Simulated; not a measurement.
**C2H5ClOSi: density, localisation and related maps**

```xyz
10

O    -1.2585   -0.2279    1.9358
Si    0.4434   -0.1266    1.7545
Cl    0.8551   -2.2860    1.0528
C    -0.2850    0.3371   -1.2450
C     0.9129    0.8469   -0.8982
H    -1.8554   -0.9687    1.7293
H    -1.1878    0.9437   -1.2362
H    -0.3947   -0.7077   -1.5268
H     1.0354    1.8950   -0.6343
H     1.8177    0.2428   -0.9290
```

At this geometry the atoms fall into two loosely joined parts.

Method: RKS r2SCAN-D4/6-31G.

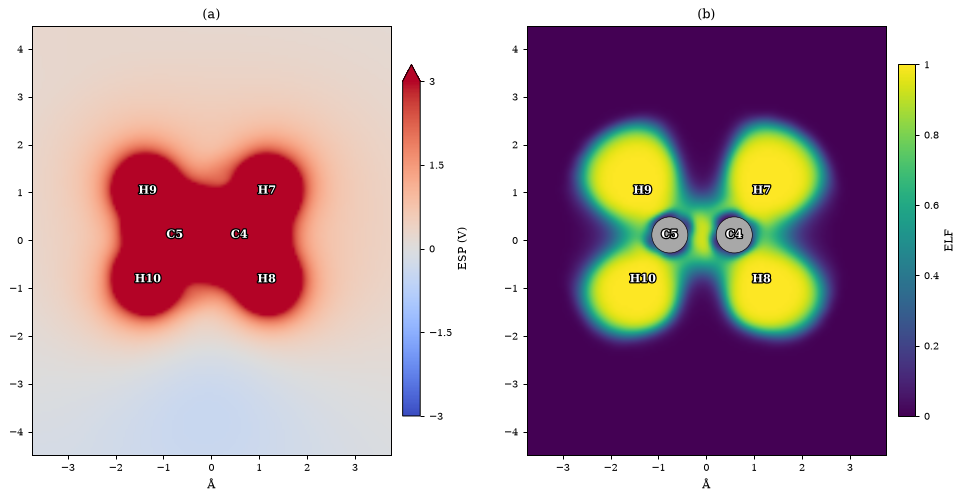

Figure 1. (a) molecular electrostatic potential; (b) electron localisation function on the plane of atoms C4, C5 and H9. Grey discs cover the atomic cores in the ELF map.

What does the map show?

The plane passes through C and H nuclei.
C–C (1.35 Å): the ELF peaks at about 0.95 between the atoms: localised, covalent bonding.
C–H (1.09 Å): the ELF climbs to about 1 towards the hydrogen, as it does in any bond to H (a covalent bond by its length).
In this plane, outside the dense part of the molecule, the potential is most negative (−0.4 V) near Cl3, which lies off the plane.

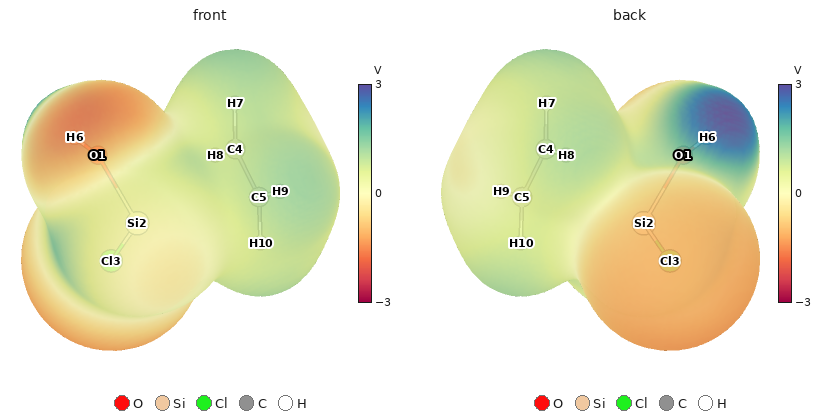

Figure 2. The molecular electrostatic potential painted on the density surface at 0.002 e/bohr³, seen from the front and from behind; the colour scale runs from red (negative) to blue (positive).

Describe the electrostatic potential map.

The most negative region (about −1.5 V, or −35 kcal/mol for a unit charge) lies over O1, the most positive (about +2.9 V, or +67 kcal/mol for a unit charge) over H6. O1 is a likely acceptor of a hydrogen bond.

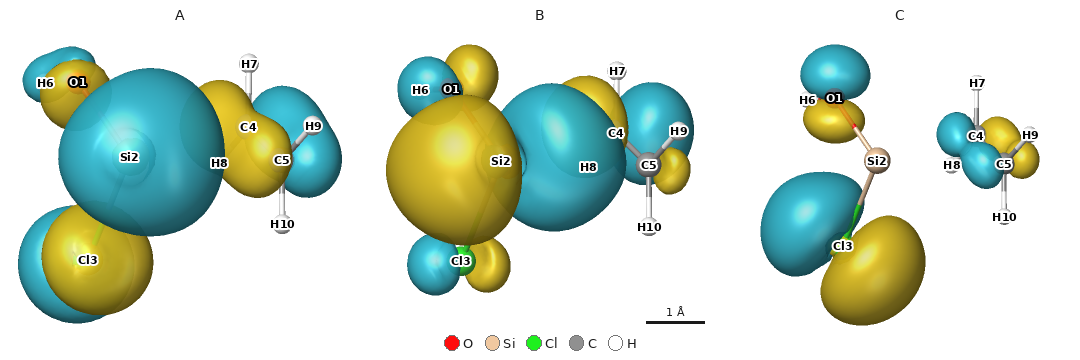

Figure 3. Three frontier orbitals at ±0.1 Å⁻³ᐟ² (yellow and cyan are the two phases), in no order.

Which picture is the HOMO−1, the HOMO and the LUMO?

C is the HOMO−1 (−7.37 eV). Its weight (Hirshfeld) is mainly on Cl3 (about 80 %) and O1 (about 10 %); largely a lone pair of Cl3. A is the HOMO (−6.59 eV). By Hirshfeld shares it lies mainly on Si2 (about 45 %), Cl3 (about 25 %), C4 (about 10 %) and C5 (about 10 %). B is the LUMO (−2.65 eV). By Hirshfeld shares it lies mainly on Si2 (about 60 %), C4 (about 15 %) and O1 (about 10 %).

What is the HOMO–LUMO gap?

3.94 eV between the orbital energies.

Cost: the r2SCAN-D4/6-31G relaxation behind this (10 atoms in its input) needed 3.1 min of wall time on one thread of Arm Neoverse V1, with a peak memory of 0.18 GiB. Launch command: `dft run input.yaml --threads 1 --pin off --max-ram 2048MiB --backend cpu --events-out ev --progress --plain --runs-dir out`. The host was shared, and the program was a development build.
